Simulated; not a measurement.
GaH3Cl2: nudged elastic band

The run: nudged elastic band of GaH3Cl2. Method and program: RKS PBE/def2-SVP.

It belongs to a series of runs on one base structure; here: band between the two ends. Figures and captions count atoms from 1; the log counts them from 0 in places.

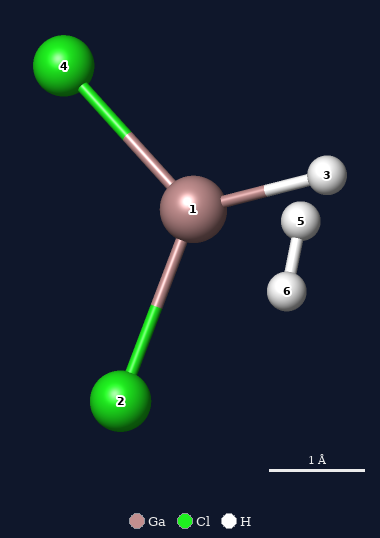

*The input geometry (ball-and-stick view, seen at a tilt; atoms are numbered from 1 in the order of the input). Sticks mark near contacts.*

Bond lengths as drawn: Cl–Ga 2.16 Å, Ga–H 1.56 Å and H–H 0.77 Å.

### Summary

```csv
quantity,value
outcome,converged
"highest image above the start",1.070 eV
"highest image above the end",0.419 eV
hardware,"1 thread of Arm Neoverse V1, 24 GiB of memory available, shared host"
wall time,2.5 min
peak memory,0.12 GiB
```

Whether the highest image is a saddle point, and of what order, was not checked.

### Input
```yaml
crystal:
  periodic: [false, false, false]
  atoms:
    - { symbol: Ga, position_ang: [-0.010523, 0.242199, 0.159927] }
    - { symbol: Cl, position_ang: [-0.092412, 0.846991, 2.232242] }
    - { symbol: H, position_ang: [1.337962, -0.061077, -0.56259] }
    - { symbol: Cl, position_ang: [-1.895791, 0.243631, -0.889226] }
    - { symbol: H, position_ang: [-0.259164, -2.402168, 0.597511] }
    - { symbol: H, position_ang: [-0.103572, -2.124378, 1.300536] }
basis:
  gaussian: { orbitals: def2-SVP }
hamiltonian:
  xc: pbe
neb:
  order_check: false
  images: 5
  f_tol: 0.05
  max_iterations: 60
  final_atoms:
    - { symbol: Ga, position_ang: [0.3046573, -0.89127008, -0.16021918] }
    - { symbol: Cl, position_ang: [-0.07060622, -0.08471675, 2.36960614] }
    - { symbol: H, position_ang: [1.36066579, 0.16006968, -0.6462085] }
    - { symbol: Cl, position_ang: [-1.81448001, -0.13004976, -0.37051126] }
    - { symbol: H, position_ang: [0.35561312, -2.44497363, 0.04022474] }
    - { symbol: H, position_ang: [-1.15934998, 0.13613854, 1.60550806] }
  initial_path:
    images:
      - { positions_ang: [[-0.010523, 0.242199, 0.159927], [-0.092412, 0.846991, 2.232242], [1.337962, -0.061077, -0.56259], [-1.895791, 0.243631, -0.889226], [-0.259164, -2.402168, 0.597511], [-0.103572, -2.124378, 1.300536]] }
      - { positions_ang: [[-0.00405073, 0.15775632, 0.10353488], [-0.05924004, 0.57606095, 2.3482791], [1.3482632, -0.05617581, -0.63933095], [-1.90715685, 0.16240451, -0.96980242], [-0.25905019, -2.18642219, 0.60196752], [-0.1422654, -1.90842577, 1.39375188]] }
      - { positions_ang: [[0.00242155, 0.07331363, 0.04714275], [-0.02606808, 0.30513089, 2.4643162], [1.3585644, -0.05127462, -0.71607191], [-1.91852271, 0.08117801, -1.05037884], [-0.25893637, -1.97067637, 0.60642404], [-0.1809588, -1.69247355, 1.48696776]] }
      - { positions_ang: [[0.00889382, -0.01112905, -0.00924937], [0.00710388, 0.03420084, 2.5803533], [1.36886561, -0.04637343, -0.79281286], [-1.92988856, -4.848e-05, -1.13095527], [-0.25882256, -1.75493056, 0.61088056], [-0.21965219, -1.47652132, 1.58018364]] }
      - { positions_ang: [[0.10748165, -0.30450939, -0.05957264], [-0.01879948, -0.00543836, 2.51010425], [1.36613233, 0.02244094, -0.74394474], [-1.89141905, -0.04338224, -0.87747393], [-0.05401066, -1.98494492, 0.42066195], [-0.53288479, -0.93896803, 1.58862511]] }
      - { positions_ang: [[0.20606947, -0.59788974, -0.10989591], [-0.04470285, -0.04507756, 2.43985519], [1.36339906, 0.09125531, -0.69507662], [-1.85294953, -0.086716, -0.6239926], [0.15080123, -2.21495927, 0.23044334], [-0.84611738, -0.40141474, 1.59706659]] }
      - { positions_ang: [[0.3046573, -0.89127008, -0.16021918], [-0.07060622, -0.08471675, 2.36960614], [1.36066579, 0.16006968, -0.6462085], [-1.81448001, -0.13004976, -0.37051126], [0.35561312, -2.44497363, 0.04022474], [-1.15934998, 0.13613854, 1.60550806]] }
```

Command:
```bash
dft run input.yaml --threads 1 --pin off --max-ram 2048MiB --backend cpu --events-out ev --progress --plain --runs-dir out
```

### The program's output
```
Engine: dft, aarch64-unknown-linux-gnu
Functional definition: PBE
  parameter kappa = 0.804
  parameter beta = 0.06672455060314922
  exchange = pbe_x(kappa = kappa, mu = beta*pi^2/3)
  correlation = pbe_c(beta = beta)
919 factors; their error is unknown
mean field evaluation 1: about -77439.4790 eV, gradient 3.4e1 eV
mean field evaluation 2: about -77437.0711 eV, gradient 5.3e1 eV
mean field evaluation 4: about -77441.2699 eV, gradient 1.8e0 eV
mean field evaluation 8: about -77441.2313 eV, gradient 1.2e-2 eV
mean field -77441.23129629 eV, -2845.9127585868 hartree, gradient 9.0e-6 eV, S^2 0.000000; 0 other end points of the search recorded, 0 dependent functions left out
the calculation of the forces begins
reference -77441.23133153 eV, -2845.9127598818 hartree; 34, 34 occupied and 49, 49 virtual orbitals, 919 factors
919 factors; their error is unknown
mean field evaluation 16: about -77439.1142 eV, gradient 3.2e1 eV
mean field -77440.58109641 eV, -2845.8888641817 hartree, gradient 5.8e-5 eV, S^2 0.000000; 0 other end points of the search recorded, 0 dependent functions left out
[... from here on the field's lines of each further geometry are left out, up to the last ...]
NEB iter   1: max|band force component| = 2.833e0 eV/Å  barrier→ = 1.6923 eV  barrier← = 1.0421 eV  Δτ_max = 0.2000 Å  (167 SCF iters)
NEB iter   2: max|band force component| = 1.443e0 eV/Å  barrier→ = 1.1816 eV  barrier← = 0.5314 eV  Δτ_max = 0.1971 Å  (144 SCF iters)
NEB iter   3: max|band force component| = 1.008e0 eV/Å  barrier→ = 1.1625 eV  barrier← = 0.5123 eV  Δτ_max = 0.1975 Å  (139 SCF iters)
NEB iter   4: max|band force component| = 9.080e-1 eV/Å  barrier→ = 1.1416 eV  barrier← = 0.4914 eV  Δτ_max = 0.1976 Å  (144 SCF iters)
NEB iter   5: max|band force component| = 2.831e0 eV/Å  barrier→ = 1.1624 eV  barrier← = 0.5122 eV  Δτ_max = 0.1013 Å  (135 SCF iters)
NEB iter   6: max|band force component| = 8.280e-1 eV/Å  barrier→ = 0.9772 eV  barrier← = 0.3270 eV  Δτ_max = 0.1973 Å  (126 SCF iters)
NEB iter   7: max|band force component| = 4.905e-1 eV/Å  barrier→ = 1.0696 eV  barrier← = 0.4194 eV  CI = image 2  Δτ_max = 0.0874 Å  (135 SCF iters)
NEB iter   8: max|band force component| = 3.772e-1 eV/Å  barrier→ = 1.0776 eV  barrier← = 0.4274 eV  CI = image 2  Δτ_max = 0.1016 Å  (123 SCF iters)
NEB iter   9: max|band force component| = 2.070e-1 eV/Å  barrier→ = 1.0726 eV  barrier← = 0.4224 eV  CI = image 2  Δτ_max = 0.0911 Å  (123 SCF iters)
NEB iter  10: max|band force component| = 8.682e-2 eV/Å  barrier→ = 1.0701 eV  barrier← = 0.4199 eV  CI = image 2  Δτ_max = 0.0466 Å  (123 SCF iters)
NEB iter  11: max|band force component| = 1.090e-1 eV/Å  barrier→ = 1.0698 eV  barrier← = 0.4196 eV  CI = image 2  Δτ_max = 0.0231 Å  (119 SCF iters)
NEB iter  12: max|band force component| = 5.084e-2 eV/Å  barrier→ = 1.0698 eV  barrier← = 0.4196 eV  CI = image 2  Δτ_max = 0.0128 Å  (107 SCF iters)
the calculation of the forces begins
reference -77440.48166669 eV, -2845.8852102069 hartree; 34, 34 occupied and 49, 49 virtual orbitals, 919 factors
919 factors; their error is unknown
mean field evaluation 544: about -77437.1860 eV, gradient 4.8e1 eV
mean field -77440.16154865 eV, -2845.8734460860 hartree, gradient 3.4e-5 eV, S^2 0.000000; 1 other end points of the search recorded, 0 dependent functions left out
the calculation of the forces begins
reference -77440.16158434 eV, -2845.8734473975 hartree; 34, 34 occupied and 49, 49 virtual orbitals, 919 factors
NEB iter  13: max|band force component| = 1.050e-2 eV/Å  barrier→ = 1.0697 eV  barrier← = 0.4195 eV  CI = image 2  Δτ_max = 0.0000 Å  (224 SCF iters)
```

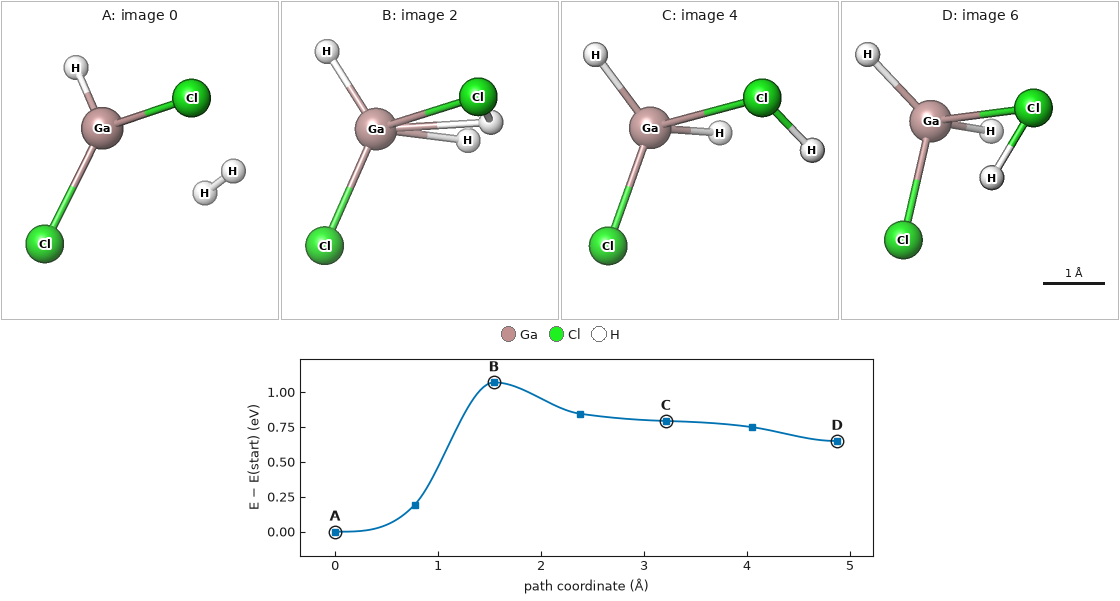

*Images of the last band (counted from 0; ball-and-stick, seen at a tilt) above the energy along the path; the line is a cubic interpolation that uses the forces.*

The highest image is number 2, 1.070 eV above the start and 0.420 eV above the end (the climbing image); the end lies 0.650 eV above the start. The path is 4.88 Å long. The band converged in 13 iterations.

```
Total energy: -77440.16158434 eV, -2845.8734473975 hartree
Atom 0 at    -0.023978    -0.375246    -0.114604 Å, force    -0.001263    -0.000351     0.000382 eV/Å
Atom 1 at    -0.113200     0.038298     2.357621 Å, force    -0.000878     0.001007     0.001277 eV/Å
Atom 2 at     1.374766     0.053134    -0.648359 Å, force     0.001237    -0.000631    -0.000524 eV/Å
Atom 3 at    -1.917661     0.206555    -0.974389 Å, force     0.000136    -0.000292     0.000552 eV/Å
Atom 4 at    -0.167725    -1.900727     0.624990 Å, force     0.000001     0.001433    -0.000001 eV/Å
Atom 5 at    -0.175703    -1.276816     1.593141 Å, force     0.000767    -0.001165    -0.001687 eV/Å
Dipole moment:     0.277901    -0.216254     0.010883 e Å
this run last wrote the band of iteration 13 to [file]
```

### The last band as extended XYZ (Å, eV, eV/Å)
```
6
Properties=species:S:1:pos:R:3:forces:R:3 image=0 energy=-77441.23130
Ga   -0.0105    0.2422    0.1599    0.0141  -0.0032  -0.0062
Cl   -0.0924    0.8470    2.2322   -0.0037   0.0005  -0.0013
H     1.3380   -0.0611   -0.5626   -0.0088   0.0020   0.0047
Cl   -1.8958    0.2436   -0.8892   -0.0014   0.0009   0.0030
H    -0.2592   -2.4022    0.5975    0.0037   0.0085   0.0216
H    -0.1036   -2.1244    1.3005   -0.0038  -0.0088  -0.0219
6
Properties=species:S:1:pos:R:3:forces:R:3 image=1 energy=-77441.03895
Ga   -0.0154   -0.0050    0.1120    0.0112   0.3994   0.2438
Cl   -0.0856    0.3923    2.2831    0.0098   0.3848  -0.0800
H     1.3513   -0.0522   -0.6397   -0.0248  -0.0961   0.0187
Cl   -1.8981    0.1830   -0.9317    0.0213  -0.0490   0.0336
H    -0.1926   -2.0960    0.6716   -0.0112  -0.2105   0.0516
H    -0.1831   -1.6769    1.3432   -0.0064  -0.4286  -0.2677
6
Properties=species:S:1:pos:R:3:forces:R:3 image=2 energy=-77440.16155
Ga   -0.0240   -0.3752   -0.1146   -0.0013  -0.0004   0.0004
Cl   -0.1132    0.0383    2.3576   -0.0009   0.0010   0.0013
H     1.3748    0.0531   -0.6484    0.0012  -0.0006  -0.0005
Cl   -1.9177    0.2066   -0.9744    0.0001  -0.0003   0.0006
H    -0.1677   -1.9007    0.6250    0.0000   0.0014   0.0000
H    -0.1757   -1.2768    1.5931    0.0008  -0.0012  -0.0017
6
Properties=species:S:1:pos:R:3:forces:R:3 image=3 energy=-77440.38582
Ga    0.0189   -0.5693   -0.3177    0.0049  -0.0277  -0.0322
Cl   -0.1208    0.0957    2.4014    0.0061   0.0065   0.0080
H     1.3298    0.2033   -0.6941   -0.0106   0.0191  -0.0085
Cl   -1.8634    0.2399   -1.0630    0.0078   0.0115  -0.0083
H    -0.1114   -2.0338    0.2733    0.0061  -0.0190  -0.0577
H    -0.2767   -1.1905    2.2384   -0.0143   0.0097   0.0986
6
Properties=species:S:1:pos:R:3:forces:R:3 image=4 energy=-77440.43785
Ga    0.1352   -0.6623   -0.3824    0.0017   0.0076  -0.0029
Cl    0.0245    0.0761    2.3162    0.0097  -0.0021  -0.0033
H     1.3551    0.2775   -0.6883   -0.0028   0.0002  -0.0011
Cl   -1.8199    0.1064   -1.0000    0.0010  -0.0018   0.0048
H     0.1133   -2.1852    0.0138    0.0078  -0.0113  -0.0099
H    -0.8316   -0.8672    2.5790   -0.0175   0.0073   0.0124
6
Properties=species:S:1:pos:R:3:forces:R:3 image=5 energy=-77440.48163
Ga    0.2503   -0.7944   -0.3155    0.0038  -0.0176   0.0034
Cl    0.0455   -0.0118    2.3572    0.0152  -0.0336   0.0146
H     1.4062    0.1954   -0.6958   -0.0008   0.0090  -0.0045
Cl   -1.7834   -0.0665   -0.7468   -0.0029  -0.0086   0.0538
H     0.2853   -2.3269    0.0284    0.0239  -0.0058  -0.0201
H    -1.2273   -0.2506    2.2109   -0.0392   0.0566  -0.0472
6
Properties=species:S:1:pos:R:3:forces:R:3 image=6 energy=-77440.58110
Ga    0.3047   -0.8913   -0.1602    0.0024  -0.0067  -0.0087
Cl   -0.0706   -0.0847    2.3696   -0.0128   0.0072   0.0003
H     1.3607    0.1601   -0.6462   -0.0117  -0.0103   0.0098
Cl   -1.8145   -0.1300   -0.3705   -0.0042   0.0003  -0.0105
H     0.3556   -2.4450    0.0402    0.0007   0.0182   0.0002
H    -1.1594    0.1361    1.6055    0.0255  -0.0087   0.0090
```
